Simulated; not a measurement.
# CsPbCl3 (model cell, started as cubic perovskite with Pb in the octahedra): a soft mode frozen in, part 3 of 3

Which phase does CsPbCl3 (model cell, started as cubic perovskite with Pb in the octahedra) fall into along its unstable mode, and how much energy does it gain?

DFT PBE, scalar-relativistic, plane waves, PAW; PAW set soft_1.

So far. Step 5 (Energy along the mode, all amplitudes (two of the runs …): The lowest of the steps tried is the last one, at 0.6 Å, 8.05 meV/atom below the parent; the bottom of the well need not coincide with a step. Step 7 (The new phase in its own primitive cell): The largest force component left is 0.47 meV/Å and the pressure is -0.003 GPa, within the tolerances set. The cell now holds 36.80 Å³/atom. The relaxed cell has a = 7.967, c = 11.595 Å (conventional setting).

### Step 8. Modes of the new phase, k-mesh 6×6×6

A relaxed structure may still be a saddle point, so its zone-centre modes are computed. The response to a homogeneous field gives the Born charges and the dielectric tensor.

Contents of input.yaml:

```yaml
crystal:
  lattice:
    - [-3.9836070604, 3.9836070604, 5.797659647]
    - [3.9836070604, -3.9836070604, 5.797659647]
    - [3.9836070604, 3.9836070604, -5.797659647]
  atoms:
    - { symbol: Cs, position: [0.75, 0.25, 0.5] }
    - { symbol: Cs, position: [0.25, 0.75, 0.5] }
    - { symbol: Pb, position: [0.0, 0.0, 0.0] }
    - { symbol: Pb, position: [0.5, 0.5, 0.0] }
    - { symbol: Cl, position: [0.8088593284, 0.3088593284, 0.1177186568] }
    - { symbol: Cl, position: [0.1911406716, 0.6911406716, 0.8822813432] }
    - { symbol: Cl, position: [0.75, 0.75, 0.0] }
    - { symbol: Cl, position: [0.25, 0.25, 0.0] }
    - { symbol: Cl, position: [0.3088593284, 0.1911406716, 0.5] }
    - { symbol: Cl, position: [0.6911406716, 0.8088593284, 0.5] }
kpoints:
  mp_grid: { grid: [6, 6, 6] }
hamiltonian:
  xc: pbe
  pseudopotentials: { kind: paw, paw: { folder: soft_1 } }
scf:
  occupations: { method: fixed }
output:
  eigenvalues: true
phonons:
  method: dfpt
  dielectric: true
  rigid_motions: translations
```

Command:

```console
$ dft run input.yaml --threads 8 --pin off --max-ram 16384MiB --backend cpu --events-out ev --progress --plain --runs-dir out
```

Numbers of over 12 decimals in the logs are rounded to 6 here.

The log of the run:

```text
[...]
Crystal: 10 atoms, lattice volume = 368.015 Å³
Basis set: ecut = 420 eV, 7207 PW (Γ), exchange–correlation on 120×120×120 points (8 copies of the dense FFT grid, shifted against one another)
Bands: 54, of which v1, the nominal top of the filled ones, is band 44 counted from 1 (43 counted from 0)
Symmetry: 16 space group operations
k-points: 112 of 216 (irreducible under 1 space group operation, time reversal used)
[...]
SCF iter   1: F=—  HF=-41654.210116 eV  |F-HF|=—  |Δ(HF+E_count)|=         —  Δρ=2.31e-2  dr2=4.75e0  ethr=3.10e-3  ⟨swp⟩=6.3  Hψ=22925  notcnv=0  defer=756
[...]
SCF iter  11: F=-41651.920184 eV  HF=-41651.920184 eV  |F-HF|=2.91e-11  |Δ(HF+E_count)|=  1.53e-10  Δρ=5.55e-8  dr2=1.89e-11  ethr=1.00e-12  ⟨swp⟩=22.1  Hψ=51086  notcnv=0
SCF 1 converged in 11 iterations: F = -41651.920184 eV  dr2 = 1.89e-11
[...]
NSCF: frozen V_eff on 4 k-points
DFPT response loops at Γ: preconditioner auto → Resta (q_TF=auto, 2.149 Å⁻¹)  ε∞=5.0 (no band partly filled); β = 1.00, the filter's whole step (`scf.mixing.beta` (0.50) is not read by the response loops at its default; to damp them type it under 1.00, their step now; it binds the ground state too); Broyden in place of MSR1
── the response to a field inside a basis, on 6×6×6 k-points: an SCF that follows is theirs, and a resumed run solves both again ──
Bands: 45, of which v1, the nominal top of the filled ones, is band 44 counted from 1 (43 counted from 0)
k-points: 28 of 216
[...]
Eigensolver: Dense (28 Hₖ)
SCF iter   1: F=—  HF=-41651.520092 eV  |F-HF|=—  |Δ(HF+E_count)|=         —  Δρ=4.08e-4  dr2=2.42e-4  ethr=1.00e-1
[...]
SCF iter   5: F=-41651.520226 eV  HF=-41651.520226 eV  |F-HF|=5.43e-9  |Δ(HF+E_count)|=   4.57e-7  Δρ=1.10e-6  dr2=9.58e-9  ethr=3.36e-10
SCF 1 converged in 5 iterations: F = -41651.520226 eV  dr2 = 9.58e-9
[...]
SCF converged after 11 iterations
Free energy (F): -41651.920184 eV
[...]
Internal energy: -41651.920184 eV  (E = F + TS)
E sigma→0 (E₀):  -41651.920184 eV
Fermi energy:    3.035115 eV
[...]
--- Band table (eV; the first three rows and the last of 112) ---
  k-point 0: bands = [... 40 lower, 1.4368, 1.4576, 1.4576, 3.0351, 5.4333, 5.6453, 5.6453, 7.2261, ... 6 higher]
  k-point 1: bands = [... 40 lower, 1.3767, 1.4631, 1.4970, 2.7575, 5.5357, 5.7184, 6.3059, 7.4526, ... 6 higher]
  k-point 2: bands = [... 40 lower, 1.2654, 1.4714, 1.5115, 2.4801, 5.7427, 5.8837, 6.9209, 7.4543, ... 6 higher]
  k-point 111: bands = [... 40 lower, 1.2939, 1.3796, 1.8977, 2.4112, 6.0050, 6.0050, 6.2270, 8.1758, ... 6 higher]
--- Phonons (Γ-DFPT): 8 representative perturbations + reference, on 112 of 216 k-points (Σ response iterations 26) ---
  k mesh reduced under 1 symmetry operation, with k and −k counted as one. Each operation leaves every solved perturbation unchanged. A smaller set is not considered because the run solves the response to a homogeneous field
  ASR residual: 5.955e-5 → 0.000e0 eV/Å²; symmetrization residual: 2.701e-5 eV/Å²
  ASR residual per site (eV/Å²): 3.57e-5 3.57e-5 5.96e-5 5.96e-5 3.27e-5 3.27e-5 3.75e-5 3.75e-5 3.27e-5 3.27e-5
  Γ frequencies (cm⁻¹): -15.60 -15.60 0.00 0.00 0.00 28.48 28.48 41.64 41.64 46.22 46.61 52.64 52.64 60.94 60.94 70.81 72.22 75.39 87.02 91.85 91.85 92.09 92.18 92.18 95.66 95.66 103.38 181.24 181.55 233.81
  ε∞ (high-frequency dielectric tensor):
        3.555747    -0.000000     0.000000
       -0.000000     3.555747     0.000000
        0.000000     0.000000     3.760010
  softest optical mode at Γ: -15.60 cm⁻¹; the repairs (sum rule, projections) moved no ω² at Γ by more than (2.58 cm⁻¹)²
  Born effective charges Z* (e; rows j = field, columns β = displacement):
    site 0:
         1.24721   -0.00000    0.00000
         0.00000    1.24721    0.00000
        -0.00000   -0.00000    1.40132
    site 1:
         1.24721   -0.00000    0.00000
         0.00000    1.24721    0.00000
         0.00000   -0.00000    1.40132
    site 2:
         3.69989    0.37915   -0.00000
        -0.37915    3.69989   -0.00000
         0.00000    0.00000    3.79189
    site 3:
         3.69989   -0.37915   -0.00000
         0.37915    3.69989   -0.00000
        -0.00000    0.00000    3.79189
    site 4:
        -2.09032    1.28859   -0.00000
         1.28859   -2.09032    0.00000
         0.00000    0.00000   -0.79333
    site 5:
        -2.09032    1.28859    0.00000
         1.28859   -2.09032    0.00000
         0.00000   -0.00000   -0.79333
    site 6:
        -0.76647   -0.00000   -0.00000
         0.00000   -0.76647    0.00000
        -0.00000   -0.00000   -3.60654
    site 7:
        -0.76647   -0.00000    0.00000
         0.00000   -0.76647    0.00000
         0.00000   -0.00000   -3.60654
    site 8:
        -2.09032   -1.28859    0.00000
        -1.28859   -2.09032   -0.00000
         0.00000   -0.00000   -0.79333
    site 9:
        -2.09032   -1.28859   -0.00000
        -1.28859   -2.09032    0.00000
        -0.00000   -0.00000   -0.79333
  Z* charge neutrality: 2.284e-2 e pre-enforcement
  solved inside a basis spanned on kpoints, on 6×6×6 k-points, its susceptibility summed on 8×8×8: ε∞ is read to err by 1.1e-2, Z* by 2.0e-2 e (field_mesh: kpoints solves on kpoints); Z* is corrected for what the basis lacks
  optical modes at Γ without the LO–TO term, one row a degenerate level:
      ω (cm⁻¹)  modes    IR ((D/Å)²/amu)
        -15.60      2             0.0000
         28.48      2             1.5528
         41.64      2             0.0000
         46.22      1             0.0039
         46.61      1             0.0000
         52.64      2             0.5325
         60.94      2             7.7948
[...]
optical modes at Γ + LO–TO along q̂ = [1.0000, 0.0000, 0.0000]:
      ω (cm⁻¹)  modes    IR ((D/Å)²/amu)
[...]
optical modes at Γ + LO–TO along q̂ = [0.0000, 1.0000, 0.0000]:
      ω (cm⁻¹)  modes    IR ((D/Å)²/amu)
[...]
optical modes at Γ + LO–TO along q̂ = [0.0000, 0.0000, 1.0000]:
      ω (cm⁻¹)  modes    IR ((D/Å)²/amu)
[...]
70.81      1             0.0000
         72.22      1             0.0000
         82.64      1             0.0349
         87.02      1             0.0000
         91.85      2             0.0000
         92.18      2            12.2424
         95.66      2            18.0418
        103.38      1             0.0000
        181.24      1             0.0000
        181.55      1             0.0000
        204.79      1            22.4171
        233.81      1             0.0000
```

Run time: 9.2 min. Hardware: 8 threads of Arm Neoverse V1, shared host; peak memory 9 GiB; 71 min of CPU time.

This step gave:

| Property | Result |
| --- | --- |
| sum-rule residual before enforcement | 5.96e-5 eV/Å² |
| miss of the charge sum rule | 0.02284 e |
| estimated error of the dielectric tensor | 0.01147 |
| estimated error of the Born charges | 0.02028 e |
| point group | 4/mmm |
| highest optical mode at the zone centre (no LO-TO term) | 233.8 cm⁻¹ |
| lowest optical zone-centre mode | -15.6 cm⁻¹ |
| mean high-frequency dielectric constant | 3.624 |
| largest Born charge (third of the trace) | 3.731 e |
| top of the zone-centre spectrum with the field | 233.8 cm⁻¹ |

Without the LO-TO term. Patterns of degenerate modes are one choice out of their space. Modes at Γ, with each element's share of the kinetic energy (negative means imaginary):

```
mode  frequency (cm⁻¹)  symmetry  Cs %  Pb %  Cl %
   1             -15.6        Eg    33     0    67
   2             -15.6        Eg    33     0    67
   3               0.0  acoustic    30    46    24
   4               0.0  acoustic    30    46    24
   5               0.0  acoustic    30    46    24
   6              28.5        Eu    61    14    24
   7              28.5        Eu    61    14    24
   8              41.6        Eg    67     0    33
   9              41.6        Eg    67     0    33
  10              46.2       A2u    61    38     2
  11              46.6       B2g   100     0     0
  12              52.6        Eu     9    13    78
  13              52.6        Eu     9    13    78
  14              60.9        Eu     0    44    55
  15              60.9        Eu     0    44    55
  16              70.8       A1g     0     0   100
  17              72.2       B1u     0     0   100
  18              75.4       A2u    10    13    78
  19              87.0       A1u     0   100     0
  20              91.8        Eg     0     0   100
  21              91.8        Eg     0     0   100
  22              92.1       A2u     0     3    97
  23              92.2        Eu     0    24    76
  24              92.2        Eu     0    24    76
  25              95.7        Eu     0    58    42
  26              95.7        Eu     0    58    42
  27             103.4       B2g     0     0   100
  28             181.2       A2g     0     0   100
  29             181.6       B1g     0     0   100
  30             233.8       A2g     0     0   100
```

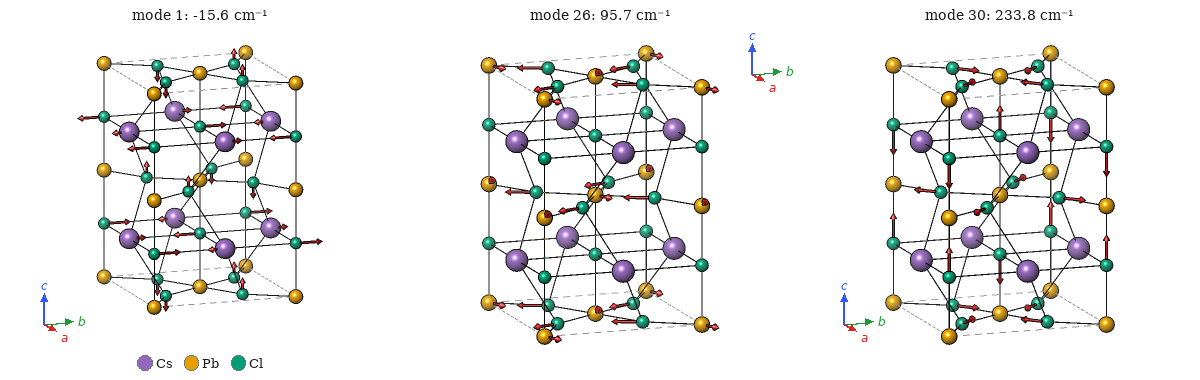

Displacement patterns of modes 1, 26 and 30 at Γ; arrows are exaggerated. Some periodic images of atoms are drawn too.

Optical modes at the zone centre, without and with the macroscopic field of the longitudinal modes; each column is sorted by frequency, so a row need not hold one and the same mode. Modes with and without the field, by row:

```
rank among optical modes  no field (cm⁻¹)  q along (1, 0, 0) (cm⁻¹)  q along (0, 0, 1) (cm⁻¹)
                       1            -15.6                     -15.6                     -15.6
                       2            -15.6                     -15.6                     -15.6
                       3             28.5                      28.5                      28.5
                       4             28.5                      31.6                      28.5
                       5             41.6                      41.6                      41.6
                       6             41.6                      41.6                      41.6
                       7             46.2                      46.2                      46.2
                       8             46.6                      46.6                      46.6
                       9             52.6                      52.6                      52.6
                      10             52.6                        53                      52.6
                      11             60.9                      60.9                      60.9
                      12             60.9                      68.6                      60.9
                      13             70.8                      70.8                      70.8
                      14             72.2                      72.2                      72.2
                      15             75.4                      75.4                      82.6
                      16               87                        87                        87
                      17             91.8                      91.8                      91.8
                      18             91.8                      91.8                      91.8
                      19             92.1                      92.1                      92.2
                      20             92.2                      92.2                      92.2
                      21             92.2                      93.6                      95.7
                      22             95.7                      95.7                      95.7
                      23             95.7                     103.4                     103.4
                      24            103.4                     181.2                     181.2
                      25            181.2                     181.6                     181.6
                      26            181.6                       201                     204.8
                      27            233.8                     233.8                     233.8
```

Born charge (rows field, columns displacement) (e), principal values of the symmetric part by kind of site:

```
atom  atoms with these values    low  middle   high   mean
 Cs1                        2   1.25    1.25   1.40   1.30
 Pb3                        2   3.70    3.70   3.79   3.73
 Cl5                        4  -3.38   -0.80  -0.79  -1.66
 Cl7                        2  -3.61   -0.77  -0.77  -1.71
```

In full for Pb3:

```
 3.70  0.38  0.00
-0.38  3.70  0.00
 0.00  0.00  3.79
```

High-frequency dielectric tensor:

```
3.56 0.00 0.00
0.00 3.56 0.00
0.00 0.00 3.76
```

Transverse modes; imaginary modes are left out. Lines of the infrared spectrum (strongest = 100):

```
position (cm⁻¹)  lines merged  relative intensity
             28             1                 6.2
             42             1                 0.0
             46             1                 0.0
             47             1                 0.0
             53             1                 2.1
             61             1                  31
             71             1                 0.0
             72             1                 0.0
             75             1                  38
             87             1                 0.0
             92             3                 100
             96             1                  72
            103             1                 0.0
            181             1                 0.0
            182             1                 0.0
            234             1                 0.0
```

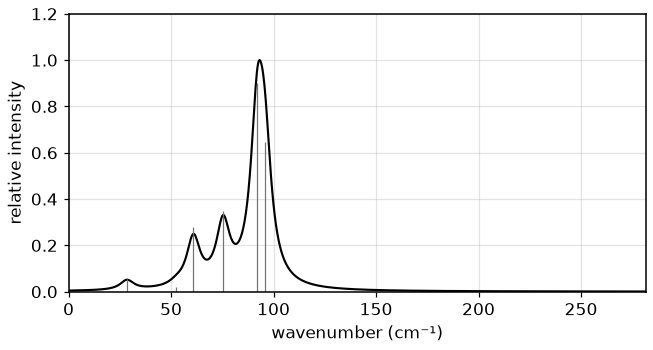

The infrared spectrum, broadened with Lorentzians of width 8 cm⁻¹; bars mark the lines.

Before it was imposed, the acoustic sum rule was missed by 6.0e-5 eV/Å² and the charge sum rule by 0.023 e. Small misses are needed for a sound result but don't prove that mesh and cutoff are converged. The lowest optical mode is imaginary, 15.6i cm⁻¹, so the energy falls along it.

### Step 9. What came out

```
unstable mode of the parent                                                      : q = (-0.5, -0.5, -0.5), 44i cm⁻¹
depth at the lowest point sampled                                                : 8.05 meV/atom
largest atomic shift at that point                                               : 0.6 Å
space group reached (within 0.01 Å)                                              : I4/mcm
energy gained over the parent (first relaxation, on the mesh of the frozen mode) : 10.8 meV/atom
volume per atom, phase reached                                                   : 36.8 Å³
gap on the k-mesh, phase reached                                                 : 2.40 eV
lowest optical zone-centre mode, phase reached                                   : -15.6 cm⁻¹
highest optical mode at the zone centre (no LO-TO term), phase reached           : 234 cm⁻¹
```

Along this mode the structure falls into I4/mcm, 10.8 meV/atom below the parent. At the parent's cell the well is 8.047 meV/atom deep on the steps tried, with its lowest point at a shift of 0.6 Å. That is the last step tried, so the steps alone don't bracket the bottom of the well. Relaxing atoms and cell changes the gain by +2.75 meV/atom against the lowest step (energies at zero smearing). The new phase still has an imaginary mode at the zone centre of its cell, so it is a saddle point on the way to a lower structure. Of the 4 patterns followed to their end from this parent, this one reaches the lowest energy. Another end point lies within 1 meV/atom; how such a difference moves with mesh and cutoff was not tested. Each path keeps the symmetry of its pattern, so a lower phase may lie along a pattern not tried. Spin-orbit coupling is left out, which can matter for the heavy elements here. The starting cell was built on a prototype and not taken from a measurement, so the phase need not exist.

[Logs are printed without paths, hosts, clocks, repeated set-up lines and the standing remarks that a program may print on its own settings, such as how far it seeks lower states.]

[Hosts, paths, dates, database ids (printed as entryN), source tags and the programs' standing remarks are cut or masked in the printed files.]
